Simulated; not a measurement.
# The perfect SiC wire along [111], 38 atoms a period, H-terminated, part 3 of 3

Wanted: the relaxed geometry and the bands of the SiC wire along [111], 38 atoms a period, H-terminated.

DFT PBE, plane waves, PAW; relaxation of a wire's period; PAW set soft_1 (the session's first sound run).

So far, band gap on the path through both edges (eV): step 3 (the wire at its relaxed period, PBE) 3.27; step 4 (r2SCAN PBE, cutoff 500 eV, k-mesh 1×1×8) 3.68; step 5 (relaxing the atoms, period over the relaxed period 1.03, k-mesh …, PBE) 3.34.

### Step 6. At a strained period, period over the relaxed period 1.1

Level of this step: DFT PBE, plane waves, PAW; relaxation at a fixed period; PAW set soft_1.

The period is set to 1.1 times the relaxed one and the atoms relax within it: strain changes bond lengths and angles, which shifts the bands against each other. Against the first PBE run of this kind, the mesh along the wire has 8 points against 11.

The cell differs from the one that the last finished run ended in (c 7.900 → 8.437 Å).

The input, input.yaml:

```yaml
crystal:
  lattice:
    - [15.395, 0.0, 0.0]
    - [0.0, 16.394, 0.0]
    - [0.0, 0.0, 8.4365583304]
  atoms:
    - { symbol: Si, position: [0.399621447, 0.347195319, 0.002689253] }
    - { symbol: Si, position: [0.5, 0.510092611, 0.00143623] }
    - { symbol: Si, position: [0.600378553, 0.347195319, 0.002689253] }
    - { symbol: Si, position: [0.700408624, 0.509899837, 0.002684377] }
    - { symbol: C, position: [0.300736586, 0.511436767, 0.248296528] }
    - { symbol: C, position: [0.401623434, 0.347338064, 0.248303721] }
    - { symbol: C, position: [0.399110469, 0.671446677, 0.248292522] }
    - { symbol: C, position: [0.5, 0.510075572, 0.251134687] }
    - { symbol: C, position: [0.598376566, 0.347338064, 0.248303721] }
    - { symbol: C, position: [0.600889531, 0.671446677, 0.248292522] }
    - { symbol: C, position: [0.699263414, 0.511436767, 0.248296528] }
    - { symbol: H, position: [0.218736672, 0.66254386, 0.268801087] }
    - { symbol: H, position: [0.5, 0.205102154, 0.26887936] }
    - { symbol: H, position: [0.781263328, 0.66254386, 0.268801087] }
    - { symbol: H, position: [0.241656015, 0.479766426, 0.294002298] }
    - { symbol: H, position: [0.342868493, 0.315140045, 0.294016537] }
    - { symbol: H, position: [0.398787124, 0.73533348, 0.293974968] }
    - { symbol: H, position: [0.601212876, 0.73533348, 0.293974968] }
    - { symbol: H, position: [0.657131507, 0.315140045, 0.294016537] }
    - { symbol: H, position: [0.758343985, 0.479766426, 0.294002298] }
    - { symbol: Si, position: [0.298428363, 0.619375053, 0.334075225] }
    - { symbol: Si, position: [0.399235586, 0.455460405, 0.335191098] }
    - { symbol: Si, position: [0.5, 0.619357274, 0.335194402] }
    - { symbol: Si, position: [0.5, 0.291534251, 0.33410135] }
    - { symbol: Si, position: [0.600764414, 0.455460405, 0.335191098] }
    - { symbol: Si, position: [0.701571637, 0.619375053, 0.334075225] }
    - { symbol: C, position: [0.299684709, 0.61867291, 0.579321566] }
    - { symbol: C, position: [0.399047395, 0.455339997, 0.584055347] }
    - { symbol: C, position: [0.5, 0.619537348, 0.584055111] }
    - { symbol: C, position: [0.5, 0.292871483, 0.579340717] }
    - { symbol: C, position: [0.600952605, 0.455339997, 0.584055347] }
    - { symbol: C, position: [0.700315291, 0.61867291, 0.579321566] }
    - { symbol: H, position: [0.217986329, 0.441256837, 0.605674343] }
    - { symbol: H, position: [0.295569931, 0.31511716, 0.605698631] }
    - { symbol: H, position: [0.422417827, 0.773783463, 0.605638499] }
    - { symbol: H, position: [0.577582173, 0.773783463, 0.605638499] }
    - { symbol: H, position: [0.704430069, 0.31511716, 0.605698631] }
    - { symbol: H, position: [0.782013671, 0.441256837, 0.605674343] }
    - { symbol: H, position: [0.240374749, 0.588675624, 0.627294411] }
    - { symbol: H, position: [0.297705533, 0.681906419, 0.62729242] }
    - { symbol: H, position: [0.442668547, 0.259660223, 0.62733281] }
    - { symbol: H, position: [0.557331453, 0.259660223, 0.62733281] }
    - { symbol: H, position: [0.702294467, 0.681906419, 0.62729242] }
    - { symbol: H, position: [0.759625251, 0.588675624, 0.627294411] }
    - { symbol: Si, position: [0.299463307, 0.401346553, 0.670937696] }
    - { symbol: Si, position: [0.398809399, 0.564955229, 0.66812993] }
    - { symbol: Si, position: [0.5, 0.400367256, 0.668133507] }
    - { symbol: Si, position: [0.5, 0.727557503, 0.670920505] }
    - { symbol: Si, position: [0.601190601, 0.564955229, 0.66812993] }
    - { symbol: Si, position: [0.700536693, 0.401346553, 0.670937696] }
    - { symbol: C, position: [0.300627887, 0.401976722, 0.915965086] }
    - { symbol: C, position: [0.399110693, 0.564773854, 0.91669193] }
    - { symbol: C, position: [0.5, 0.400671205, 0.91669435] }
    - { symbol: C, position: [0.5, 0.726268012, 0.915949986] }
    - { symbol: C, position: [0.600889307, 0.564773854, 0.91669193] }
    - { symbol: C, position: [0.699372113, 0.401976722, 0.915965086] }
    - { symbol: H, position: [0.218843406, 0.552238011, 0.94016801] }
    - { symbol: H, position: [0.320504099, 0.71760067, 0.940165095] }
    - { symbol: H, position: [0.398333854, 0.260334244, 0.940213751] }
    - { symbol: H, position: [0.601666146, 0.260334244, 0.940213751] }
    - { symbol: H, position: [0.679495901, 0.71760067, 0.940165095] }
    - { symbol: H, position: [0.781156594, 0.552238011, 0.94016801] }
    - { symbol: H, position: [0.241903276, 0.370137997, 0.962787364] }
    - { symbol: H, position: [0.5, 0.789951008, 0.96273972] }
    - { symbol: H, position: [0.758096724, 0.370137997, 0.962787364] }
    - { symbol: Si, position: [0.299591376, 0.509899837, 0.002684377] }
    - { symbol: Si, position: [0.399970685, 0.673175938, 0.002677295] }
    - { symbol: Si, position: [0.600029315, 0.673175938, 0.002677295] }
kpoints:
  mp_grid: { grid: [1, 1, 8] }
  band_path: { path: ["Γ", Z], npoints: 90 }
scf:
  occupations: { method: fermi_dirac, width: 0.05 }
hamiltonian:
  xc: pbe
  pseudopotentials: { kind: paw, paw: { folder: soft_1 } }
relax:
  max_steps: 40
  f_tol: 0.02
output:
  stress: true
```

Launch:

```console
dft run input.yaml --threads 16 --pin off --max-ram 61440MiB --backend cuda --events-out ev --progress --plain --runs-dir out --max-vram 78GiB
```

Numbers of over 12 decimals in the logs are rounded to 6 here.

What it wrote:

```text
[...]
Crystal: 68 atoms, lattice volume = 2129.266 Å³
Basis set: ecut = 420 eV, 41593 PW (Γ), exchange–correlation on 216×240×120 points (8 copies of the dense FFT grid, shifted against one another)
Bands: 159, of which v1, the nominal top of the filled ones, is band 91 counted from 1 (90 counted from 0)
Symmetry: 2 space group operations
[...]
k-points: 5 of 8 (time reversal used)
[...]
- { symbol: C, position: [0.500000, 0.722503, 0.919660] }
    - { symbol: C, position: [0.601576, 0.565144, 0.912589] }
    - { symbol: C, position: [0.695902, 0.403857, 0.919665] }
[...]
- { symbol: H, position: [0.780809, 0.552223, 0.963066] }
    - { symbol: H, position: [0.243933, 0.371236, 0.952816] }
    - { symbol: H, position: [0.500000, 0.787745, 0.952803] }
    - { symbol: H, position: [0.756067, 0.371236, 0.952816] }
    - { symbol: Si, position: [0.302337, 0.510231, 0.00810754] }
    - { symbol: Si, position: [0.401035, 0.670772, 0.00810558] }
    - { symbol: Si, position: [0.598965, 0.670772, 0.00810558] }
[key lines of the parts left out:]
SCF converged after 6 iterations
```

It took 17 s on 1 × NVIDIA GB200 with 16 threads of Arm Neoverse V2, shared host; peak memory 1.8 GiB.

Step by step:

| step | energy less that of the first step (eV) | largest force component (eV/Å) |
| --- | --- | --- |
| 1 | 0.0000 | 0.8476 |
| 2 | -1.4449 | 0.4741 |
| 3 | 0.2660 | 1.5757 |
| 4 | -1.7622 | 0.1593 |
| 5 | -1.7682 | 0.0393 |
| 6 | -1.7690 | 0.0041 |

Relaxation step 3 was tried and not accepted.

The run keeps the 2 symmetry operations that it works with, so distortions that break them were not tested.

The atoms that moved most (Å):

| atom | dx | dy | dz | length |
| --- | --- | --- | --- | --- |
| H35 | -0.002 | -0.014 | 0.294 | 0.294 |
| H36 | 0.002 | -0.014 | 0.294 | 0.294 |
| H37 | -0.014 | 0.005 | 0.293 | 0.294 |
| H34 | 0.014 | 0.005 | 0.293 | 0.294 |
| H38 | -0.011 | 0.009 | 0.293 | 0.293 |
| H33 | 0.011 | 0.009 | 0.293 | 0.293 |
| H43 | -0.015 | -0.011 | -0.267 | 0.267 |
| H40 | 0.015 | -0.011 | -0.267 | 0.267 |

Numbers from this step:

```yaml
band_gap_on_the_path_through_both_edges: 3.223 eV
```

Electronic bands along the path, in eV, zero at the Fermi level; v1 is the highest filled band, c1 the lowest empty one:

| point | v4 | v3 | v2 | v1 | c1 | c2 | c3 | c4 |
| --- | --- | --- | --- | --- | --- | --- | --- | --- |
| Γ | -2.03 | -1.81 | -1.81 | -1.61 | 1.61 | 1.87 | 1.87 | 2.94 |
| Z | -2.00 | -2.00 | -1.90 | -1.89 | 2.51 | 2.52 | 2.52 | 2.68 |

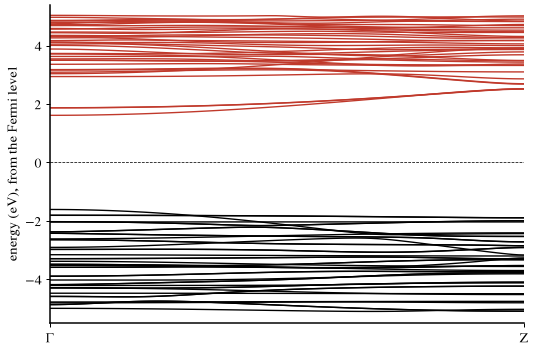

Electronic bands along the path; lines of filled and empty bands in two colours.

The gap is 3.22 eV, against 3.27 eV under PBE at the relaxed period.

### Step 7. What came out

- cell length, PBE: 7.670 Å
- gap, PBE: 3.27 eV
- gap, r2SCAN: 3.68 eV
- gap, period scaled by 1.03: 3.34 eV
- gap, period scaled by 1.1: 3.22 eV

In words: Under PBE the cell's length is 7.67 Å, and a gap of 3.27 eV makes it a semiconductor. At the relaxed period the wire is gapped under every functional, from 3.27 eV (PBE) to 3.68 eV (r2SCAN). Weak screening in one dimension makes quasiparticle gaps larger than the semilocal gaps, as a rule. Strain matters: under PBE the gap goes from 3.27 eV to 3.34 eV at 1.03 times the period and 3.22 eV at 1.1 times the period. Plain hydrogen on a compound's surface is a simple closure: it may leave surface states, and facets that end in unlike atoms put a field across the wire, both of which shrink the gap.

[Logs are printed without paths, hosts, clocks, repeated set-up lines and the standing remarks that a program may print on its own settings, such as how far it seeks lower states.]

[Hosts, paths, dates, database ids (printed as entryN), source tags and the programs' standing remarks are cut or masked in the printed files.]
